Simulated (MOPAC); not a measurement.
## Frequency calculation, with input and output: Si2NH6 (part 1 of 2)

The run: frequency calculation of Si2NH6, multiplicity 2. Method and program: PM6-D3, unrestricted, dispersion D3 (MOPAC 23.2.5).

The geometry was optimised with PM6-D3.

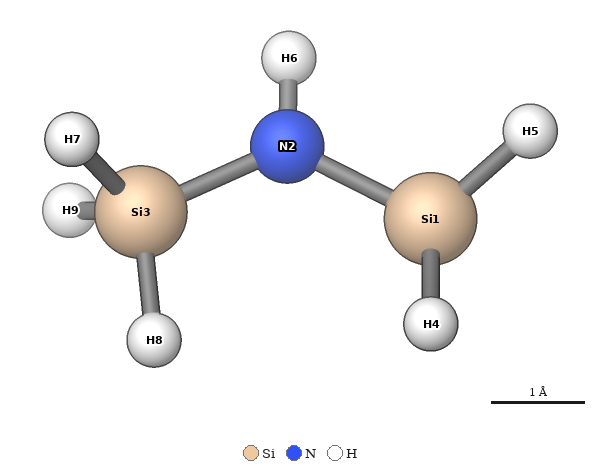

The input geometry (ball-and-stick view, seen at a tilt; atoms are numbered from 1 in the order of the input). Bond lengths as drawn: H–N 1.04 Å, H–Si 1.47 to 1.48 Å and N–Si 1.75 to 1.76 Å.

Input (job.mop):
```
pm6-d3 uhf thermo(200,600,200) force doublet aux(precision=6) threads=1
PM6-D3 frequencies
[SiH2]N[SiH3]
Si    -1.170767 1     0.904321 1    -0.991684 1
N      0.206885 1     0.638528 1     0.058005 1
Si     0.622840 1    -0.846899 1     0.897736 1
H     -1.713261 1    -0.313213 1    -1.633027 1
H     -0.920405 1     1.948304 1    -2.008783 1
H      0.783741 1     1.471591 1     0.280604 1
H      1.973667 1    -1.280041 1     0.506208 1
H     -0.347269 1    -1.903011 1     0.557820 1
H      0.628372 1    -0.620736 1     2.351861 1
```

Launched with:
```bash
mopac job.mop
```

What the program printed:
```
MOPAC v23.2.5
PM6-D3 CALCULATION RESULTS

 *  PM6-D3     - CORRECT DISPERSION USING D3 METHOD
 *  DOUBLET    - SPIN STATE DEFINED AS A DOUBLET
 *  UHF        - UNRESTRICTED HARTREE-FOCK CALCULATION
 *  FORCE      - FORCE CALCULATION SPECIFIED
 *  THREADS=1  - MULTI-THREADING NOT USED
 *  AUX        - OUTPUT AUXILIARY INFORMATION
 *  THERMO     - THERMODYNAMIC QUANTITIES TO BE CALCULATED
pm6-d3 uhf thermo(200,600,200) force doublet aux(precision=6) threads=1
 PM6-D3 frequencies
 [SiH2]N[SiH3]
   ATOM   CHEMICAL          X               Y               Z
  NUMBER   SYMBOL      (ANGSTROMS)     (ANGSTROMS)     (ANGSTROMS)

     1      Si         -1.17076700  *   0.90432100  *  -0.99168400  *
     2       N          0.20688500  *   0.63852800  *   0.05800500  *
     3      Si          0.62284000  *  -0.84689900  *   0.89773600  *
     4       H         -1.71326100  *  -0.31321300  *  -1.63302700  *
     5       H         -0.92040500  *   1.94830400  *  -2.00878300  *
     6       H          0.78374100  *   1.47159100  *   0.28060400  *
     7       H          1.97366700  *  -1.28004100  *   0.50620800  *
     8       H         -0.34726900  *  -1.90301100  *   0.55782000  *
     9       H          0.62837200  *  -0.62073600  *   2.35186100  *

          CARTESIAN COORDINATES

    NO.       ATOM           X           Y           Z

     1        Si         -1.1708      0.9043     -0.9917
     2         N          0.2069      0.6385      0.0580
     3        Si          0.6228     -0.8469      0.8977
     4         H         -1.7133     -0.3132     -1.6330
     5         H         -0.9204      1.9483     -2.0088
     6         H          0.7837      1.4716      0.2806
     7         H          1.9737     -1.2800      0.5062
     8         H         -0.3473     -1.9030      0.5578
     9         H          0.6284     -0.6207      2.3519

           Empirical Formula: H6 N Si2  =     9 atoms

      MOLECULAR POINT GROUP   :   C1

 DOUBLET STATE CALCULATION

          UHF CALCULATION, NO. OF ALPHA ELECTRONS =   10
                           NO. OF BETA  ELECTRONS =    9

          HEAT OF FORMATION =      15.761341 KCALS/MOLE

          CARTESIAN COORDINATE DERIVATIVES

   NUMBER  ATOM         X            Y            Z

     1      Si      0.002168    -0.003439     0.001664
     2       N     -0.002018    -0.000629    -0.001753
     3      Si     -0.004356     0.002889    -0.002009
     4       H      0.000520     0.004527    -0.001846
     5       H      0.001583    -0.002596     0.003122
     6       H     -0.002014     0.001935    -0.003761
     7       H     -0.000189    -0.000480    -0.001036
     8       H     -0.000903     0.000561     0.001920
     9       H      0.005208    -0.002769     0.003699

 DIPOLE           X         Y         Z       TOTAL
 POINT-CHG.    -0.119     0.163    -0.100     0.225
 HYBRID         0.556    -0.940     0.440     1.178
 SUM            0.437    -0.777     0.340     0.954

          GRADIENT NORM =   0.01334

          MOLECULAR WEIGHT =   76.23

          ROTATIONAL CONSTANTS IN CM(-1)

          A =    0.89922303   B =    0.10261147   C =    0.09575427

           PRINCIPAL MOMENTS OF INERTIA IN UNITS OF 10**(-40)*GRAM-CM**2

          A =       31.1299   B =      272.8033   C =      292.3395

          ORIENTATION OF MOLECULE IN FORCE CALCULATION

    NO.       ATOM         X         Y         Z

     1         Si      -1.4936   -0.5765   -0.0146
     2          N       0.2587   -0.5765   -0.0146
     3         Si       1.3141    0.8274   -0.0146
     4          H      -2.1196    0.6381    0.5520
     5          H      -2.0644   -1.7862    0.6161
     6          H       0.7192   -1.5001   -0.1204
     7          H       2.2073    0.7803    1.1540
     8          H       0.5079    2.0601    0.0352
     9          H       2.1552    0.8272   -1.2221

    FIRST DERIVATIVES WILL BE USED IN THE CALCULATION OF SECOND DERIVATIVES

          ESTIMATED TIME TO COMPLETE CALCULATION =        0.42 SECONDS

    FOR POINT-GROUP C1   THERE ARE   1 UNIQUE SYMMETRY FUNCTIONS.

 STEP:   1 TIME =     0.01 SECS, INTEGRAL =      0.01 TIME LEFT: 172799.99
 STEP:   2 TIME =     0.01 SECS, INTEGRAL =      0.02 TIME LEFT: 172799.98
 STEP:   3 TIME =     0.00 SECS, INTEGRAL =      0.02 TIME LEFT: 172799.98
 STEP:   4 TIME =     0.01 SECS, INTEGRAL =      0.02 TIME LEFT: 172799.98
 STEP:   5 TIME =     0.01 SECS, INTEGRAL =      0.03 TIME LEFT: 172799.97
 STEP:   6 TIME =     0.01 SECS, INTEGRAL =      0.04 TIME LEFT: 172799.96
 STEP:   7 TIME =     0.01 SECS, INTEGRAL =      0.05 TIME LEFT: 172799.95
 STEP:   8 TIME =     0.01 SECS, INTEGRAL =      0.05 TIME LEFT: 172799.95
 STEP:   9 TIME =     0.00 SECS, INTEGRAL =      0.05 TIME LEFT: 172799.95
 STEP:  10 TIME =     0.01 SECS, INTEGRAL =      0.06 TIME LEFT: 172799.94
 STEP:  11 TIME =     0.01 SECS, INTEGRAL =      0.07 TIME LEFT: 172799.93
 STEP:  12 TIME =     0.01 SECS, INTEGRAL =      0.08 TIME LEFT: 172799.92
 STEP:  13 TIME =     0.01 SECS, INTEGRAL =      0.09 TIME LEFT: 172799.91
 STEP:  14 TIME =     0.01 SECS, INTEGRAL =      0.09 TIME LEFT: 172799.91
 STEP:  15 TIME =     0.01 SECS, INTEGRAL =      0.10 TIME LEFT: 172799.90
 STEP:  16 TIME =     0.00 SECS, INTEGRAL =      0.10 TIME LEFT: 172799.90
 STEP:  17 TIME =     0.01 SECS, INTEGRAL =      0.11 TIME LEFT: 172799.89
 STEP:  18 TIME =     0.01 SECS, INTEGRAL =      0.12 TIME LEFT: 172799.88
 STEP:  19 TIME =     0.00 SECS, INTEGRAL =      0.12 TIME LEFT: 172799.88
 STEP:  20 TIME =     0.01 SECS, INTEGRAL =      0.12 TIME LEFT: 172799.88
 STEP:  21 TIME =     0.01 SECS, INTEGRAL =      0.13 TIME LEFT: 172799.87
 STEP:  22 TIME =     0.00 SECS, INTEGRAL =      0.13 TIME LEFT: 172799.87
 STEP:  23 TIME =     0.01 SECS, INTEGRAL =      0.14 TIME LEFT: 172799.86
 STEP:  24 TIME =     0.01 SECS, INTEGRAL =      0.15 TIME LEFT: 172799.85
 STEP:  25 TIME =     0.00 SECS, INTEGRAL =      0.15 TIME LEFT: 172799.85
 STEP:  26 TIME =     0.01 SECS, INTEGRAL =      0.16 TIME LEFT: 172799.84
 STEP:  27 TIME =     0.01 SECS, INTEGRAL =      0.16 TIME LEFT: 172799.84

(To convert to Hartree/Bohr^2, multiply by (10^(-21) x N x a0^2)/(4.184 x 627.51) =  0.0642)

           FORCE MATRIX IN MILLIDYNES/ANGSTROM

                 Si  1       N  2      Si  3       H  4       H  5       H  6
 ------------------------------------------------------------------------------
    Si    1   6.688772
     N    2   3.365802   8.419514
    Si    3   0.704631   3.414235   8.903304
     H    4   2.489788   0.216935   0.032508   2.517513
     H    5   2.489875   0.259415   0.031687   0.199114   2.519470
     H    6   0.502915   3.641688   0.532017   0.034416   0.032761   4.221302
     H    7   0.036655   0.252753   2.611651   0.004932   0.003283   0.029598
     H    8   0.034763   0.222429   2.591764   0.018835   0.009267   0.033046
     H    9   0.033895   0.253552   2.610480   0.006118   0.004719   0.032523

                  H  7       H  8       H  9
 ------------------------------------------
     H    7   2.661758
     H    8   0.188626   2.653815
     H    9   0.200727   0.184636   2.661020

          HEAT OF FORMATION =      15.761341 KCALS/MOLE

          ZERO POINT ENERGY      32.614 KCAL/MOL

         NOTE: SYSTEM IS NOT A GROUND STATE, THEREFORE ZERO POINT
         ENERGY IS NOT MEANINGFULL. ZERO POINT ENERGY PRINTED
         DOES NOT INCLUDE THE  1 IMAGINARY FREQUENCIES

           NORMAL COORDINATE ANALYSIS (Total motion = 1 Angstrom)

   Root No.       1         2         3         4         5         6         7         8

                 1 A       2 A       3 A       4 A       5 A       6 A       7 A       8 A

                 -21.8      73.5     176.6     473.7     519.7     587.2     595.5     710.5

           1   -0.0019   -0.0073   -0.0434   -0.0011   -0.0081    0.0372   -0.0143   -0.0065
           2   -0.0081   -0.0176   -0.0400    0.0131   -0.0155    0.0073    0.0005   -0.0000
           3   -0.0108    0.0133   -0.0022   -0.0001   -0.0023   -0.0005   -0.0206   -0.0141
           4   -0.0022   -0.0076   -0.0404    0.0036   -0.0045   -0.0177    0.0029    0.0018
           5    0.0058    0.0155    0.0796    0.0022   -0.0033    0.0211    0.0023    0.0056
           6    0.0237   -0.0563    0.0151   -0.0241   -0.0122    0.0025   -0.0056    0.0609
           7    0.0037    0.0091    0.0580   -0.0022    0.0008   -0.0365   -0.0010   -0.0015
           8    0.0012    0.0024    0.0089   -0.0092    0.0131   -0.0087   -0.0025   -0.0039
           9   -0.0006    0.0133   -0.0046   -0.0052   -0.0052    0.0010    0.0168   -0.0178
          10   -0.0226    0.0068   -0.1446   -0.1070    0.2468   -0.0347    0.1835    0.1154
          11    0.0517    0.0914   -0.1245   -0.0552    0.0722   -0.0206    0.0248    0.0290
          12   -0.1620   -0.2042    0.0632    0.0245    0.1011   -0.0271    0.1548    0.0642
          13   -0.0132    0.0186    0.0629    0.2120   -0.1396    0.1181    0.2083    0.1362
          14    0.0587    0.1022   -0.1280   -0.0499    0.0506   -0.0247   -0.0094   -0.0205
          15    0.1066    0.2648   -0.0730    0.0794    0.0034    0.0076    0.1712    0.0810
          16   -0.0003   -0.0136   -0.0361   -0.0086    0.0632    0.0296    0.0065   -0.0339
          17    0.0019    0.0179    0.0726   -0.0345    0.0102    0.0393    0.0028    0.0181
          18    0.0591   -0.1170    0.0261    0.2579    0.1889   -0.0170    0.0233   -0.2181
          19    0.1435   -0.0720    0.0605   -0.0675   -0.0507   -0.0476    0.1071   -0.0973
          20   -0.1041   -0.0009   -0.0478   -0.0761   -0.1262   -0.1949    0.1435   -0.1333
          21   -0.1113    0.0749   -0.0083    0.0435    0.0316    0.0031   -0.0633    0.0519
          22    0.0131    0.0239    0.1532   -0.0557    0.0939    0.2164   -0.0092   -0.0181
          23   -0.0007    0.0139    0.0698   -0.0444    0.0705    0.1509   -0.0057   -0.0159
          24    0.1952   -0.0461   -0.0216    0.0334    0.0213   -0.0022   -0.0418    0.0113
          25   -0.1392    0.0911    0.0563    0.0680    0.0533   -0.0555   -0.1100    0.0950
          26    0.1034   -0.0186   -0.0799    0.1217    0.0356   -0.2029   -0.1319    0.1548
          27   -0.0995    0.0701   -0.0064    0.0467    0.0319   -0.0134   -0.0616    0.0521

   Root No.       9        10        11        12        13        14        15        16

                 9 A      10 A      11 A      12 A      13 A      14 A      15 A      16 A

                 768.7     853.1     896.5     899.6     924.6     959.7    1059.3    2075.0

           1    0.0445    0.0154   -0.0223    0.0221    0.0106    0.0026    0.0136    0.0150
           2   -0.0121   -0.0009    0.0023   -0.0024    0.0004   -0.0008    0.0084   -0.0009
           3    0.0029   -0.0208    0.0003   -0.0040   -0.0004   -0.0005    0.0000   -0.0129
           4   -0.0489    0.0016    0.0554   -0.0565   -0.0356    0.0097   -0.0970   -0.0027
           5    0.1134    0.0104    0.0221   -0.0245   -0.0256    0.0193   -0.0423    0.0003
           6   -0.0055    0.0074    0.0042    0.0044    0.0005   -0.0005    0.0042   -0.0005
           7   -0.0119   -0.0016   -0.0129    0.0117   -0.0049   -0.0259    0.0159   -0.0003
           8   -0.0447   -0.0026   -0.0085    0.0125    0.0252   -0.0301   -0.0019   -0.0005
           9    0.0002    0.0000   -0.0161   -0.0142    0.0023   -0.0002   -0.0013    0.0000
          10    0.1741   -0.1892   -0.0200    0.0236    0.0116   -0.0079   -0.0237   -0.2067
          11    0.0536   -0.2348    0.0097   -0.0235   -0.0004   -0.0114   -0.0080    0.4012
          12   -0.0035    0.2688   -0.0021    0.0344   -0.0035    0.0116   -0.0150    0.1783
          13   -0.0743   -0.2088   -0.0139    0.0165    0.0269   -0.0185    0.0667   -0.1757
          14    0.0152    0.2443   -0.0039    0.0199   -0.0048    0.0132   -0.0050   -0.3759
          15   -0.0683    0.2585    0.0014    0.0307    0.0016    0.0067    0.0115    0.1872
          16   -0.0644    0.0237    0.1886   -0.1922   -0.0688   -0.0077    0.4827   -0.0008
          17    0.0795    0.0213    0.0920   -0.0938   -0.0406    0.0034    0.2483    0.0002
          18    0.0576   -0.0227   -0.0149    0.0094   -0.0030    0.0030   -0.0279    0.0001
          19   -0.0031   -0.0017   -0.0250   -0.1023    0.2484    0.1498    0.0041    0.0078
          20    0.0398   -0.0513    0.0467    0.1874   -0.1412    0.2337    0.0954    0.0004
          21   -0.0068   -0.0019   -0.0024    0.0837   -0.1942   -0.1319    0.0126    0.0095
          22   -0.2513   -0.0312   -0.0591    0.0552   -0.1227    0.2385   -0.0149   -0.0063
          23   -0.1985   -0.0208   -0.0553    0.0326   -0.0514    0.1332   -0.0212    0.0095
          24    0.0058   -0.0259    0.3049    0.2801   -0.0320    0.0030    0.0029    0.0001
          25   -0.0099   -0.0014    0.1408    0.0405    0.2415    0.1589    0.0108    0.0069
          26    0.0183   -0.0054   -0.2228   -0.0621   -0.1185    0.2216    0.0983    0.0006
          27    0.0050   -0.0001    0.0939    0.0074    0.1694    0.1361   -0.0060   -0.0097

   Root No.      17        18        19        20        21

                17 A      18 A      19 A      20 A      21 A

                2101.4    2130.5    2140.8    2141.7    2726.4

           1    0.0001   -0.0005   -0.0000    0.0000    0.0021
           2   -0.0278   -0.0002    0.0003   -0.0002   -0.0010
           3    0.0011    0.0003    0.0000   -0.0001   -0.0000
           4   -0.0001    0.0010    0.0001   -0.0001    0.0263
           5   -0.0002    0.0013    0.0003   -0.0002   -0.0532
           6   -0.0000    0.0000   -0.0002   -0.0003   -0.0061
           7   -0.0001   -0.0040   -0.0199    0.0126   -0.0006
           8    0.0003   -0.0132    0.0114   -0.0068   -0.0022
           9    0.0000   -0.0005   -0.0156   -0.0209   -0.0001
          10   -0.2005    0.0045    0.0026   -0.0017   -0.0029
          11    0.3778   -0.0084   -0.0054    0.0039   -0.0007
          12    0.1774   -0.0037   -0.0023    0.0019   -0.0001
          13    0.1960    0.0053    0.0001    0.0002   -0.0006
          14    0.4024    0.0113   -0.0006    0.0007    0.0015
          15   -0.2098   -0.0055    0.0006   -0.0004   -0.0007
          16   -0.0017    0.0024   -0.0021    0.0015   -0.4095
          17   -0.0031   -0.0002    0.0004   -0.0002    0.8225
          18    0.0011   -0.0003   -0.0010   -0.0017    0.0894
          19    0.0007    0.1691    0.3517    0.1023    0.0017
          20    0.0000   -0.0054   -0.0126   -0.0064    0.0007
          21    0.0012    0.2157    0.4592    0.1265   -0.0009
          22    0.0035   -0.2228    0.2031   -0.1318    0.0019
          23   -0.0061    0.3543   -0.3171    0.2054    0.0034
          24   -0.0002    0.0141   -0.0160    0.0041   -0.0001
          25    0.0011    0.1541   -0.0014   -0.3209    0.0014
          26    0.0002    0.0032    0.0030   -0.0047    0.0007
          27   -0.0017   -0.2155   -0.0055    0.4581    0.0011

           MASS-WEIGHTED COORDINATE ANALYSIS (NORMAL COORDINATES)

   Root No.       1         2         3         4         5         6         7         8

                 1 A       2 A       3 A       4 A       5 A       6 A       7 A       8 A

                 -21.8      73.5     176.6     473.7     519.7     587.2     595.5     710.5

           1   -0.0237   -0.0785   -0.3510   -0.0135   -0.0975    0.3823   -0.1582   -0.0721
           2   -0.0998   -0.1880   -0.3241    0.1570   -0.1859    0.0745    0.0055   -0.0001
           3   -0.1325    0.1425   -0.0180   -0.0017   -0.0277   -0.0052   -0.2267   -0.1559
           4   -0.0189   -0.0572   -0.2307    0.0309   -0.0385   -0.1284    0.0227    0.0144
           5    0.0505    0.1172    0.4547    0.0189   -0.0276    0.1530    0.0181    0.0437
           6    0.2059   -0.4258    0.0861   -0.2047   -0.1031    0.0180   -0.0439    0.4762
           7    0.0453    0.0978    0.4697   -0.0261    0.0099   -0.3751   -0.0106   -0.0165
           8    0.0152    0.0261    0.0721   -0.1107    0.1567   -0.0893   -0.0278   -0.0435
           9   -0.0076    0.1419   -0.0370   -0.0631   -0.0623    0.0106    0.1854   -0.1972
          10   -0.0527    0.0137   -0.2218   -0.2435    0.5606   -0.0676    0.3833    0.2421
          11    0.1206    0.1853   -0.1908   -0.1257    0.1641   -0.0401    0.0517    0.0608
          12   -0.3778   -0.4142    0.0970    0.0557    0.2296   -0.0528    0.3234    0.1347
          13   -0.0307    0.0378    0.0964    0.4825   -0.3171    0.2299    0.4353    0.2858
          14    0.1368    0.2073   -0.1963   -0.1136    0.1149   -0.0481   -0.0196   -0.0430
          15    0.2485    0.5371   -0.1119    0.1807    0.0077    0.0148    0.3577    0.1698
          16   -0.0008   -0.0275   -0.0554   -0.0196    0.1436    0.0576    0.0136   -0.0711
          17    0.0044    0.0363    0.1113   -0.0785    0.0231    0.0766    0.0058    0.0380
          18    0.1378   -0.2373    0.0400    0.5869    0.4292   -0.0332    0.0488   -0.4575
          19    0.3347   -0.1460    0.0928   -0.1537   -0.1152   -0.0926    0.2238   -0.2041
          20   -0.2428   -0.0018   -0.0733   -0.1732   -0.2867   -0.3793    0.2999   -0.2796
          21   -0.2596    0.1520   -0.0127    0.0991    0.0719    0.0060   -0.1323    0.1089
          22    0.0305    0.0484    0.2349   -0.1268    0.2133    0.4212   -0.0193   -0.0381
          23   -0.0016    0.0283    0.1071   -0.1010    0.1603    0.2938   -0.0119   -0.0334
          24    0.4552   -0.0936   -0.0331    0.0759    0.0483   -0.0042   -0.0872    0.0237
          25   -0.3246    0.1848    0.0863    0.1548    0.1211   -0.1081   -0.2298    0.1994
          26    0.2410   -0.0378   -0.1225    0.2770    0.0810   -0.3950   -0.2756    0.3247
          27   -0.2321    0.1421   -0.0098    0.1063    0.0725   -0.0261   -0.1287    0.1093

   Root No.       9        10        11        12        13        14        15        16

                 9 A      10 A      11 A      12 A      13 A      14 A      15 A      16 A

                 768.7     853.1     896.5     899.6     924.6     959.7    1059.3    2075.0
```

The MOPAC run behind this (9 atoms in its input) took 0.2 s on one thread of Intel Xeon 6975P-C (Granite Rapids). The host was shared with other jobs, which can slow a run.
